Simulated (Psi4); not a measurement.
TiF₄: excited-state calculation

System: TiF₄.
Method: CIS/def2-TZVP, RHF (Psi4 1.11).

The geometry comes from this level: PBE0-D4/def2-TZVP.

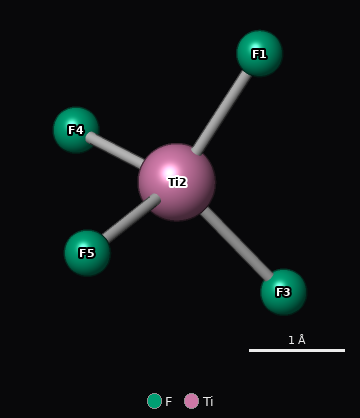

Figure 1. The structure (ball-and-stick view, seen at a tilt; atoms are numbered from 1 in the order of the input). Sticks mark near contacts. Bond lengths as drawn: F–Ti 1.74 Å.

**The input (f4ti.inp)**
```python
memory 1600 MB

molecule system {
  F      0.175050    -0.756690     1.556510
  Ti    -0.000010     0.000040     0.000020
  F     -1.250130     1.207040     0.079520
  F     -0.427660    -1.200750    -1.183680
  F      1.502740     0.750380    -0.452370
  units angstrom
  symmetry c1
}

set {
  basis def2-TZVP
  puream true
  scf_type df
  save_jk true
}

from psi4.driver.procrouting.response.scf_response import tdscf_excitations
e_tot, wfn = energy("hf", return_wfn=True)
states = tdscf_excitations(wfn, states=3, tda=True)
```

Machine: 1 thread of Intel Xeon @ 3.00GHz (Skylake/Cascade Lake), 12 GiB of memory available, shared host.

Launched with:
```bash
psi4 f4ti.inp f4ti.out -n 1
```

**Output**
```
Psi4 1.11 release

   => Loading Basis Set <=

    Name: DEF2-TZVP
    Role: ORBITAL
    Keyword: BASIS

         ---------------------------------------------------------
                                   SCF
                              RHF Reference
                        1 Threads,   1525 MiB Core
         ---------------------------------------------------------

  ==> Geometry <==

    Molecular point group: c1
    Full point group: C1

    Geometry (in Angstrom), charge = 0, multiplicity = 1:

       Center              X                  Y                   Z               Mass
    ------------   -----------------  -----------------  -----------------  -----------------
         F            0.175053868593    -0.756702408668     1.556505328518    18.998403162730
         TI          -0.000006131407     0.000027591332     0.000015328518    47.947941980000
         F           -1.250126131407     1.207027591332     0.079515328518    18.998403162730
         F           -0.427656131407    -1.200762408668    -1.183684671482    18.998403162730
         F            1.502743868593     0.750367591332    -0.452374671482    18.998403162730

  Running in c1 symmetry.

  Rotational constants: A =      0.10997  B =      0.10996  C =      0.10996 [cm^-1]
  Rotational constants: A =   3296.91328  B =   3296.57863  C =   3296.41101 [MHz]
  Nuclear repulsion =  331.469148447918371

  Charge       = 0
  Multiplicity = 1
  Electrons    = 58
  Nalpha       = 29
  Nbeta        = 29

  ==> Algorithm <==

  SCF Algorithm Type is DF.
  DIIS enabled.
  MOM disabled.
  Fractional occupation disabled.
  Guess Type is SAD.
  Energy threshold   = 1.00e-06
  Density threshold  = 1.00e-06
  Integral threshold = 1.00e-12

  ==> Primary Basis <==

  Basis Set: DEF2-TZVP
    Blend: DEF2-TZVP
    Number of shells: 59
    Number of basis functions: 169
    Number of Cartesian functions: 196
    Spherical Harmonics?: true
    Max angular momentum: 3

   => Loading Basis Set <=

    Name: (DEF2-TZVP AUX)
    Role: JKFIT
    Keyword: DF_BASIS_SCF

  ==> Integral Setup <==

  DFHelper Memory: AOs need 0.125 GiB; user supplied 1.118 GiB.
  SCF_SUBTYPE=INCORE selected. In-core MEM_DF algorithm will be used.
  Using in-core AOs.

  ==> MemDFJK: Density-Fitted J/K Matrices <==

    J tasked:                   Yes
    K tasked:                   Yes
    wK tasked:                   No
    Memory [MiB]:              1144
    Algorithm:                 Core
    Schwarz Cutoff:           1E-12
    Mask sparsity (%):       6.1693
    Fitting Condition:        1E-10

   => Auxiliary Basis Set <=

  Basis Set: (DEF2-TZVP AUX)
    Blend: DEF2-UNIVERSAL-JKFIT
    Number of shells: 158
    Number of basis functions: 572
    Number of Cartesian functions: 749
    Spherical Harmonics?: true
    Max angular momentum: 6

  Minimum eigenvalue in the overlap matrix is 5.5919609165E-03.
  Reciprocal condition number of the overlap matrix is 1.2648764821E-03.
    Using symmetric orthogonalization.

  ==> Pre-Iterations <==

  SCF Guess: Superposition of Atomic Densities via on-the-fly atomic UHF (no occupation information).

   -------------------------
    Irrep   Nso     Nmo
   -------------------------
     A        169     169
   -------------------------
    Total     169     169
   -------------------------

  ==> Iterations <==

                           Total Energy        Delta E     RMS |[F,P]|

   @DF-RHF iter SAD: -1244.63261866148241   -1.24463e+03   0.00000e+00
   @DF-RHF iter   1: -1246.31164939840369   -1.67903e+00   5.56653e-03 ADIIS/DIIS
   @DF-RHF iter   2: -1246.24209753098580    6.95519e-02   6.68976e-03 ADIIS/DIIS
   @DF-RHF iter   3: -1246.61625350455870   -3.74156e-01   3.18515e-04 ADIIS/DIIS
   @DF-RHF iter   4: -1246.61734088284811   -1.08738e-03   9.58743e-05 DIIS
   @DF-RHF iter   5: -1246.61751918704590   -1.78304e-04   3.11566e-05 DIIS
   @DF-RHF iter   6: -1246.61755746634685   -3.82793e-05   7.47878e-06 DIIS
   @DF-RHF iter   7: -1246.61756012183127   -2.65548e-06   2.09163e-06 DIIS
   @DF-RHF iter   8: -1246.61756030522383   -1.83393e-07   3.31600e-07 DIIS
  Energy and wave function converged.

  ==> Post-Iterations <==

    Orbital Energies [Eh]
    ---------------------

    Doubly Occupied:

       1A   -183.541982     2A    -26.322437     3A    -26.322436
       4A    -26.322434     5A    -26.322431     6A    -21.747383
       7A    -18.110838     8A    -18.110838     9A    -18.110838
      10A     -3.140902    11A     -2.067720    12A     -2.067716
      13A     -2.067715    14A     -1.597598    15A     -1.576393
      16A     -1.576390    17A     -1.576386    18A     -0.725872
      19A     -0.725870    20A     -0.725863    21A     -0.713214
      22A     -0.713204    23A     -0.705578    24A     -0.682595
      25A     -0.682592    26A     -0.682591    27A     -0.662690
      28A     -0.662687    29A     -0.662686

    Virtual:

      30A      0.051313    31A      0.051324    32A      0.055815
      33A      0.082113    34A      0.082129    35A      0.082134
      36A      0.183829    37A      0.183835    38A      0.183837
      39A      0.184885    40A      0.184893    41A      0.260219
      42A      0.266825    43A      0.266829    44A      0.266846
      45A      0.589607    46A      0.589615    47A      0.589623
      48A      0.707198    49A      0.707228    50A      0.736950
      51A      0.760891    52A      0.760900    53A      0.760907
      54A      0.804573    55A      0.804582    56A      0.804589
      57A      0.898587    58A      0.898605    59A      0.898615
      60A      0.936711    61A      0.936732    62A      1.122545
      63A      1.122549    64A      1.122557    65A      1.157462
      66A      1.399157    67A      1.399162    68A      1.399184
      69A      1.519667    70A      1.519669    71A      1.519672
      72A      1.592769    73A      1.826734    74A      1.826807
      75A      1.826832    76A      2.030176    77A      2.063512
      78A      2.063538    79A      2.130386    80A      2.130395
      81A      2.130411    82A      2.205847    83A      2.205851
      84A      2.205852    85A      2.298788    86A      2.298791
      87A      2.356172    88A      2.356181    89A      2.356190
      90A      2.636223    91A      2.636249    92A      2.636350
      93A      2.739044    94A      2.739073    95A      2.739112
      96A      2.759116    97A      2.759216    98A      3.099376
      99A      3.099400   100A      3.099416   101A      3.105458
     102A      3.705398   103A      3.705409   104A      3.705423
     105A      3.727258   106A      3.727262   107A      3.727264
     108A      3.757579   109A      3.757595   110A      4.068942
     111A      4.186771   112A      4.186781   113A      4.186810
     114A      4.521625   115A      4.723472   116A      4.723580
     117A      4.723654   118A      7.335732   119A      7.335733
     120A      7.335733   121A      7.341687   122A      7.341688
     123A      7.357271   124A      7.357274   125A      7.357277
     126A      7.359220   127A      7.359222   128A      7.359222
     129A      7.359316   130A      7.359593   131A      7.359594
     132A      7.359595   133A      7.360375   134A      7.376214
     135A      7.376217   136A      7.376232   137A      7.415237
     138A      7.415255   139A      7.461400   140A      7.461410
     141A      7.461422   142A      7.539807   143A      7.546669
     144A      7.546689   145A      7.546708   146A      8.830480
     147A      8.830483   148A      8.830484   149A      8.839195
     150A      8.839198   151A      8.907281   152A      8.907282
     153A      8.907283   154A      9.017644   155A      9.017659
     156A      9.017678   157A      9.027880   158A      9.027899
     159A      9.027930   160A      9.134483   161A      9.134562
     162A      9.276878   163A      9.466702   164A      9.466743
     165A      9.466774   166A     58.673641   167A     58.726143
     168A     58.726155   169A     58.726173

    Final Occupation by Irrep:
              A
    DOCC [    29 ]
    NA   [    29 ]
    NB   [    29 ]

  @DF-RHF Final Energy: -1246.61756030522383

   => Energetics <=

    Nuclear Repulsion Energy =            331.4691484479183714
    One-Electron Energy =               -2378.3176440880079099
    Two-Electron Energy =                 800.2309353348657623
    Total Energy =                      -1246.6175603052238330

Computation Completed

Properties will be evaluated at   0.000000,   0.000000,   0.000000 [a0]

Properties computed using the SCF density matrix

 Multipole Moments:

 ------------------------------------------------------------------------------------
     Multipole            Electronic (a.u.)      Nuclear  (a.u.)        Total (a.u.)
 ------------------------------------------------------------------------------------

 L = 1.  Multiply by 2.5417464519 to convert [e a0] to [Debye]
 Dipole X            :         -0.0000294            0.0000083           -0.0000212
 Dipole Y            :          0.0001939           -0.0000372            0.0001567
 Dipole Z            :          0.0001024           -0.0000207            0.0000818
 Magnitude           :                                                    0.0001780

 ------------------------------------------------------------------------------------

	total time  =          2 seconds =       0.03 minutes

******************************************************************************************
**********                               WARNING                                **********
**********       The names of excited state variables changed between 1.5       **********
**********     and 1.6. For a quick solution, remove the symmetry specifier     **********
**********   from the variable name. For full details, see 'Notes on Psivars'   **********
**********                        in the documentation.                         **********
******************************************************************************************

         ---------------------------------------------------------
                         TDSCF excitation energies
         ---------------------------------------------------------

  ==> Options <==

     Residual threshold  : 1.0000e-04
     Initial guess       : denominators
     Reference           : RHF
     Solver type         : TDA (Davidson)

  ==> Requested Excitations <==

      3 singlet states with A symmetry

  ==> Seeking the lowest 3 singlet states with A symmetry

                         Generalized Davidson Solver

  ==> Options <==

    Max number of iterations        = 60
    Eigenvector tolerance           = 1.0000e-04
    Max number of expansion vectors = 600

  => Iterations <=
                           Max[D[value]]     Max[|R|]   # vectors
  DavidsonSolver iter   1:   4.17734e-01  8.08019e-02     12
  DavidsonSolver iter   2:   1.02400e-02  3.81373e-02     15
  DavidsonSolver iter   3:   3.86999e-03  1.72342e-02     18
  DavidsonSolver iter   4:   5.11650e-04  7.93896e-03     21
  DavidsonSolver iter   5:   6.84724e-05  3.19855e-03     24
  DavidsonSolver iter   6:   3.82121e-05  3.75982e-03     27
  DavidsonSolver iter   7:   1.94155e-05  2.11566e-03     30
  DavidsonSolver iter   8:   1.17742e-05  4.63152e-03     33
  DavidsonSolver iter   9:   3.29291e-05  3.69338e-03     36
  DavidsonSolver iter  10:   3.79241e-05  9.87937e-03     39
  DavidsonSolver iter  11:   1.94433e-04  1.60200e-02     42
  DavidsonSolver iter  12:   4.41103e-04  1.41182e-02     45
  DavidsonSolver iter  13:   2.33447e-04  9.40203e-03     48
  DavidsonSolver iter  14:   1.55903e-04  1.35677e-02     51
  DavidsonSolver iter  15:   2.05100e-04  1.19361e-02     54
  DavidsonSolver iter  16:   1.31641e-04  1.06881e-02     57
  DavidsonSolver iter  17:   1.70397e-04  1.38204e-02     60
  DavidsonSolver iter  18:   1.73278e-04  9.01874e-03     63
  DavidsonSolver iter  19:   6.14607e-05  4.62419e-03     66
  DavidsonSolver iter  20:   1.77589e-05  3.54435e-03     69
  DavidsonSolver iter  21:   7.63904e-06  1.09271e-03     72
  DavidsonSolver iter  22:   1.12075e-06  8.42625e-04     75
  DavidsonSolver iter  23:   9.21310e-07  6.64905e-04     78
  DavidsonSolver iter  24:   2.87387e-07  3.08773e-04     81
  DavidsonSolver iter  25:   7.03278e-08  2.55639e-04     84
  DavidsonSolver iter  26:   3.97513e-08  1.69580e-04     87
  DavidsonSolver iter  27:   2.27398e-08  1.42380e-04     89
  DavidsonSolver iter  28:   1.23008e-08  7.34632e-05     91      Converged

******************************************************************************************
**********                               WARNING                                **********
**********  Length-gauge rotatory strengths are **NOT** gauge-origin invariant  **********
******************************************************************************************

                                    Excitation Energy         Total Energy        Oscillator Strength             Rotatory Strength
     #   Sym: GS->ES (Trans)        au              eV              au          au (length)    au (velocity)    au (length)    au (velocity)
    ---- -------------------- --------------- --------------- --------------- --------------- --------------- --------------- ---------------
     1        A->A (1 A)       0.40193         10.93704       -1246.21563      0.0000          0.0000         -0.0000         -0.0001
     2        A->A (1 A)       0.40193         10.93720       -1246.21563      0.0000          0.0000          0.0000          0.0000
     3        A->A (1 A)       0.40194         10.93725       -1246.21562      0.0000          0.0000         -0.0000         -0.0000

Contributing excitations
Only contributions with abs(coeff) > 1.00e-01 will be printed:

Excited State    1 (1 A):   0.40193 au   113.36 nm f = 0.0000
  Sums of squares: Xssq =  1.000000e+00
     18a  ->  34a    -0.125496 ( 1.575%)
     18a  ->  35a    -0.114801 ( 1.318%)
     19a  ->  34a    -0.114367 ( 1.308%)
     19a  ->  35a     0.122006 ( 1.489%)
     20a  ->  30a     0.481007 (23.137%)
     24a  ->  30a     0.682282 (46.551%)
     25a  ->  34a    -0.111179 ( 1.236%)
     26a  ->  35a    -0.112512 ( 1.266%)
     27a  ->  31a     0.289166 ( 8.362%)
     28a  ->  35a     0.125108 ( 1.565%)
     29a  ->  34a    -0.121446 ( 1.475%)
     29a  ->  35a    -0.100239 ( 1.005%)

Excited State    2 (1 A):   0.40193 au   113.36 nm f = 0.0000
  Sums of squares: Xssq =  1.000000e+00
     18a  ->  31a     0.268303 ( 7.199%)
     18a  ->  33a    -0.171934 ( 2.956%)
     19a  ->  30a     0.268095 ( 7.187%)
     19a  ->  31a    -0.300338 ( 9.020%)
     20a  ->  34a    -0.112551 ( 1.267%)
     20a  ->  35a     0.129450 ( 1.676%)
     24a  ->  35a     0.111848 ( 1.251%)
     25a  ->  30a     0.374399 (14.017%)
     25a  ->  31a    -0.380609 (14.486%)
     26a  ->  31a     0.430572 (18.539%)
     26a  ->  33a    -0.147382 ( 2.172%)
     27a  ->  35a    -0.139470 ( 1.945%)
     28a  ->  30a     0.249531 ( 6.227%)
     28a  ->  31a     0.149872 ( 2.246%)
     29a  ->  33a     0.148717 ( 2.212%)

Excited State    3 (1 A):   0.40194 au   113.36 nm f = 0.0000
  Sums of squares: Xssq =  1.000000e+00
     18a  ->  30a     0.216609 ( 4.692%)
     18a  ->  31a     0.338152 (11.435%)
     19a  ->  31a     0.267318 ( 7.146%)
     19a  ->  33a     0.166783 ( 2.782%)
     20a  ->  34a    -0.129447 ( 1.676%)
     20a  ->  35a    -0.109065 ( 1.190%)
     24a  ->  34a    -0.114312 ( 1.307%)
     25a  ->  31a     0.432593 (18.714%)
     25a  ->  33a     0.143915 ( 2.071%)
     26a  ->  30a     0.303526 ( 9.213%)
     26a  ->  31a     0.433295 (18.774%)
     27a  ->  34a    -0.147469 ( 2.175%)
     28a  ->  33a    -0.147285 ( 2.169%)
     29a  ->  30a     0.274626 ( 7.542%)
     29a  ->  31a    -0.110066 ( 1.211%)

******************************************************************************************
**********                               WARNING                                **********
**********       The names of excited state variables changed between 1.5       **********
**********     and 1.6. For a quick solution, remove the symmetry specifier     **********
**********   from the variable name. For full details, see 'Notes on Psivars'   **********
**********                        in the documentation.                         **********
******************************************************************************************

    Psi4 run time: 0:00:12.19
```

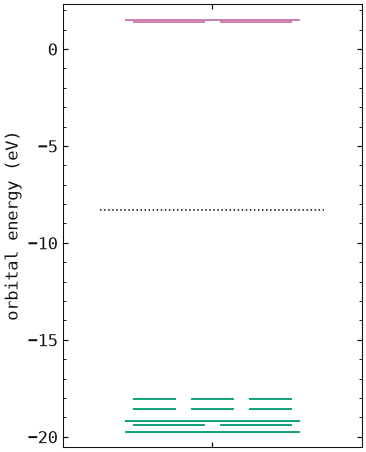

Figure 2. Orbital energies near the frontier (SCF reference); the dotted line parts filled from empty levels, and levels within 0.02 eV of each other stand side by side. Highest filled −18.03 eV, lowest empty 1.40 eV, 19.43 eV apart.

**Key numbers**

```json
{"quantity": "outcome", "value": "converged"}
{"quantity": "total energy", "value": "−1246.617560 hartree"}
{"quantity": "basis functions", "value": "169"}
{"quantity": "HOMO of the SCF reference", "value": "−18.03 eV"}
{"quantity": "LUMO of the SCF reference", "value": "1.40 eV"}
{"quantity": "lowest excitation", "value": "10.94 eV"}
{"quantity": "wall time", "value": "14 s"}
{"quantity": "peak memory", "value": "0.37 GiB"}
```
